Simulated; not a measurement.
**BrGaH2O2: harmonic frequencies at the relaxed geometry, by script**

A script is to give harmonic frequencies at the relaxed geometry; the system is BrGaH2O2. SMILES: [OH][Ga]([OH])[Br].

Computed with the Python package of the program. Level of theory: r2SCAN/def2-SVP.

## Step 1: The structure

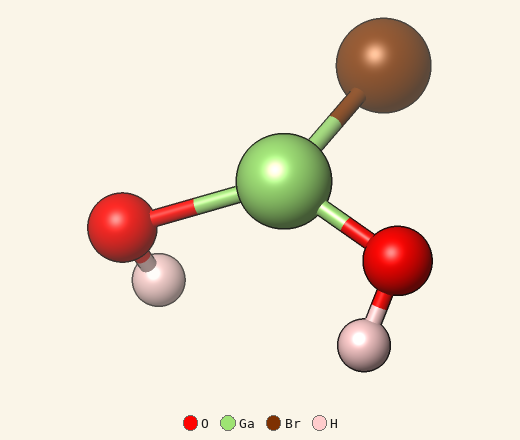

The starting structure, viewed from a chosen angle; oxygen red, gallium green, bromine brown, hydrogen pink.

No structure file is read: the coordinates are typed or built in the script.

## Step 2: Script

File brgah2o2_freq.py:

```python
"""Harmonic frequencies of BrGaH2O2 at its relaxed geometry."""

from dataclasses import dataclass
import itertools

import dft as az
from ase.data import atomic_numbers, covalent_radii
import numpy as np


@dataclass
class Options:
    basis: str = "def2-SVP"
    xc: str = "r2scan"


cfg = Options()

GEOMETRY = """
O    -0.14120    1.61680   -0.79990
Ga    0.32950   -0.27270   -0.51420
O     0.80680   -1.03580    0.78740
Br   -1.10660   -1.69440   -0.96140
H    -0.73710    1.59790   -0.00750
H     0.89060   -0.27570    1.44930
"""

mol = az.Crystal.molecule()
for line in GEOMETRY.strip().splitlines():
    symbol, *xyz = line.split()
    mol = mol.atom(symbol, [float(v) for v in xyz])

calc = (
    mol.calculation()
    .basis(gaussian=cfg.basis)
    .functional(cfg.xc)
)
symbols = [site.symbol for site in mol.cartesian_sites]
start = np.array([site.position_ang for site in mol.cartesian_sites], dtype=float)
summary = calc.relax(force_tolerance=0.003, max_steps=100).run().report
end = np.array(summary["positions_ang"])

# pairs closer than 1.2 times the sum of covalent radii, before or after
radius = [covalent_radii[atomic_numbers[s]] for s in symbols]
span = lambda where, i, j: np.linalg.norm(where[i] - where[j])
bonded = [(i, j) for i, j in itertools.combinations(range(len(symbols)), 2) if min(span(start, i, j), span(end, i, j)) < 1.2 * (radius[i] + radius[j])]
print("pair        before    after (A)")
for i, j in bonded:
    print(f"{symbols[i]}{i}-{symbols[j]}{j}".ljust(10), f"{span(start, i, j):8.4f} {span(end, i, j):8.4f}")

# same settings at the minimum
minimum = az.Crystal.molecule()
for symbol, place in zip(symbols, end):
    minimum = minimum.atom(symbol, place.tolist())
vibrating = minimum.calculation().basis(gaussian=cfg.basis).functional(cfg.xc).phonons(temperatures=(100, 500, 100))
vib = vibrating.run().report["vibrations"]
sums = vib["harmonic_sums"]
modes = [m["omega_inv_cm"] for m in sums["modes_at_gamma"] if m["rigid_motion"] == "no"]
for number, w in enumerate(modes, start=1):
    print(f"mode {number:2d} {w:9.1f} 1/cm {w / 8065.544 * 1000:8.2f} meV")
print("imaginary modes:", sum(w < 0 for w in modes), " zero-point energy:", round(sums["zero_point_energy_ev"], 4), "eV")
print("T (K)   F_vib (eV)   S_vib (meV/K)   C_vib (meV/K)")
for row in zip(sums["temperatures_k"], sums["vibrational_free_energy_ev"], vib["entropy_ev_per_k"], vib["heat_capacity_ev_per_k"]):
    print(f"{row[0]:6.1f} {row[1]:11.4f} {1000 * row[2]:13.4f} {1000 * row[3]:15.4f}")
```

## Step 3: The input behind the calls

The engine receives this input (first run):

```yaml
crystal:
  periodic: [false, false, false]
  atoms:
    - { symbol: O, position_ang: [-0.1412, 1.6168, -0.7999] }
    - { symbol: Ga, position_ang: [0.3295, -0.2727, -0.5142] }
    - { symbol: O, position_ang: [0.8068, -1.0358, 0.7874] }
    - { symbol: Br, position_ang: [-1.1066, -1.6944, -0.9614] }
    - { symbol: H, position_ang: [-0.7371, 1.5979, -0.0075] }
    - { symbol: H, position_ang: [0.8906, -0.2757, 1.4493] }
basis:
  gaussian:
    orbitals: def2-SVP
hamiltonian:
  xc: r2scan
relax:
  f_tol: 0.003
  max_steps: 100
```

## Step 4: Launch

Command:

```
> python brgah2o2_freq.py
```

Standard output:

```text
pair        before    after (A)
O0-Ga1       1.9681   1.7752
O0-H4        0.9916   0.9666
Ga1-O2       1.5825   1.7690
Ga1-Br3      2.0697   2.2685
O2-H5        1.0114   0.9675
mode  1     129.3 1/cm    16.04 meV
mode  2     167.4 1/cm    20.76 meV
mode  3     171.6 1/cm    21.28 meV
mode  4     309.0 1/cm    38.31 meV
mode  5     331.1 1/cm    41.06 meV
mode  6     355.9 1/cm    44.13 meV
mode  7     696.9 1/cm    86.40 meV
mode  8     745.7 1/cm    92.46 meV
mode  9     811.3 1/cm   100.59 meV
mode 10     841.2 1/cm   104.29 meV
mode 11    3839.5 1/cm   476.04 meV
mode 12    3852.7 1/cm   477.67 meV
imaginary modes: 0  zero-point energy: 0.7595 eV
T (K)   F_vib (eV)   S_vib (meV/K)   C_vib (meV/K)
 100.0      0.7563        0.1131          0.2243
 200.0      0.7335        0.3409          0.4392
 300.0      0.6888        0.5474          0.5794
 400.0      0.6249        0.7274          0.6694
 500.0      0.5442        0.8833          0.7258
```

Run time: 3 min. Hardware: 1 thread of AMD EPYC 7B13 (Zen 3), shared host; peak memory 0.25 GiB.

## Step 5: What changed from run to run

The engine's inputs for the other runs:

Run 2, against run 1:

```diff
@@ -4,6 +4,6 @@
-    - { symbol: O, position_ang: [-0.1412, 1.6168, -0.7999] }
-    - { symbol: Ga, position_ang: [0.3295, -0.2727, -0.5142] }
-    - { symbol: O, position_ang: [0.8068, -1.0358, 0.7874] }
-    - { symbol: Br, position_ang: [-1.1066, -1.6944, -0.9614] }
-    - { symbol: H, position_ang: [-0.7371, 1.5979, -0.0075] }
-    - { symbol: H, position_ang: [0.8906, -0.2757, 1.4493] }
+    - { symbol: O, position_ang: [-0.2254252038768439, 1.4725097765743524, -0.1841962057732996] }
+    - { symbol: Ga, position_ang: [-0.09282223901114345, -0.2967574682749198, -0.12411675221345704] }
+    - { symbol: O, position_ang: [1.041269284450753, -1.0243761928188813, 1.0220663238181966] }
+    - { symbol: Br, position_ang: [-1.3242626142052627, -1.6525299771862367, -1.462601760047316] }
+    - { symbol: H, position_ang: [-0.8657662583108506, 1.7897177788081107, -0.8351033940440622] }
+    - { symbol: H, position_ang: [1.5090070309533465, -0.352463917102425, 1.5376517882599376] }
@@ -15,3 +15,5 @@
-relax:
-  f_tol: 0.003
-  max_steps: 100
+phonons:
+  temperatures:
+    t_min: 100.0
+    t_max: 500.0
+    t_step: 100.0
```

## Step 6: The engine's runs

One row for each of the 2 runs:

```csv
run,kind of run,energy from run 2 (eV),SCF cycles in all,CPU time (s)
1,relaxation,0.0000,123,77
2,phonons,0.0000,234,100
```

## Step 7: How the relaxation of run 1 went

Step by step:

| step | E - E(step 1) (eV) | largest force component (eV/Å) |
| --- | --- | --- |
| 1 | 0.0000 | 9.1580 |
| 2 | -1.7262 | 3.1829 |
| 3 | -2.4209 | 0.8940 |
| 4 | -2.6238 | 1.0352 |
| 5 | -2.7274 | 0.5041 |
| 6 | -2.7595 | 0.2531 |
| 7 | -2.8105 | 0.2892 |
| 8 | -2.7478 | 2.7580 |
| 9 | -2.8572 | 0.3528 |
| 10 | -2.8990 | 0.3175 |
| 11 | -2.9127 | 0.1785 |
| 12 | -2.9139 | 0.4627 |
| 13 | -2.9353 | 0.0173 |
| 14 | -2.9355 | 0.0128 |
| 15 | -2.9355 | 0.0013 |

Step 1 is the start. Step 8 was tried and not accepted.

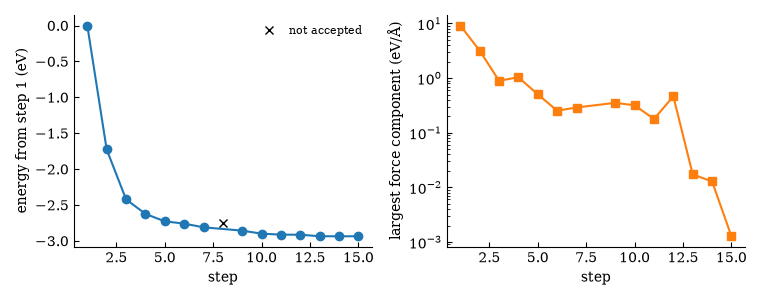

Energy and largest force along the relaxation.

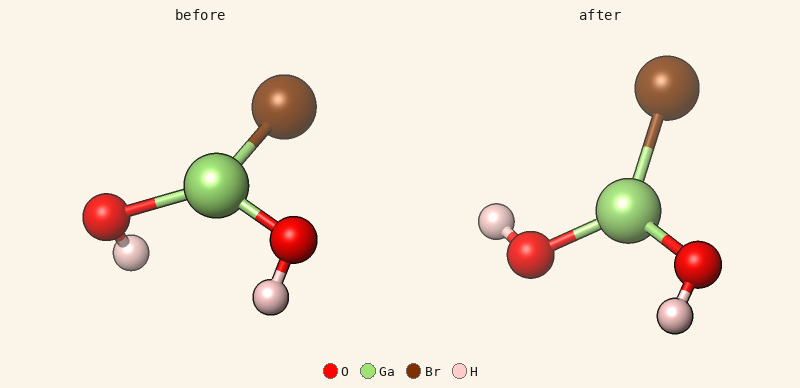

Before and after, at one scale.

Before: Bond lengths: O1–Ga2 1.968 Å, Ga2–O3 1.582 Å, Ga2–Br4 2.070 Å, O1–H5 0.992 Å, O3–H6 1.011 Å. Angles: O1–Ga2–O3 130.9°, O1–Ga2–Br4 117.5°, O3–Ga2–Br4 93.2°, Ga2–O1–H5 90.5°, Ga2–O3–H6 101.6°.

After: Bond lengths: O1–Ga2 1.775 Å, Ga2–O3 1.769 Å, Ga2–Br4 2.269 Å, O1–H5 0.967 Å, O3–H6 0.968 Å. Angles: O1–Ga2–O3 118.7°, O1–Ga2–Br4 122.4°, O3–Ga2–Br4 119.0°, Ga2–O1–H5 113.5°, Ga2–O3–H6 111.7°.

## Step 8: Vibrations

Frequencies (cm⁻¹; negative: imaginary): 129, 167, 172, 309, 331, 356, 697, 746, 811, 841, 3840, 3853.

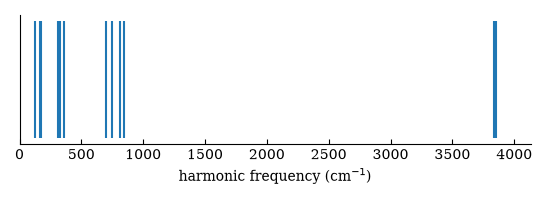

The harmonic frequencies as lines of equal height (no intensities).

## Step 9: Summary of results

| quantity | value |
| --- | --- |
| runs compared | 2 |
| moves of the relaxation of run 1 | 13 |
| energy gained in run 1 | 2.935 eV |
| last largest force component of run 1 | 0.0013 eV/Å |
| highest frequency | 3853 cm⁻¹ |
| imaginary modes | 0 |
| zero-point energy | 0.760 eV |

Run 1: After 13 moves the largest shift is 0.859 Å, of atom 5 (H). So large a move can change the bonding: the results belong to the relaxed structure. All frequencies are real, so the geometry is a minimum. The values are harmonic; measured fundamentals also hold anharmonic shifts, mostly downward for stretches. The frequencies are harmonic and unscaled, in a modest basis. The result belongs to the one conformer reached from this start, and soft torsions count as harmonic oscillators.
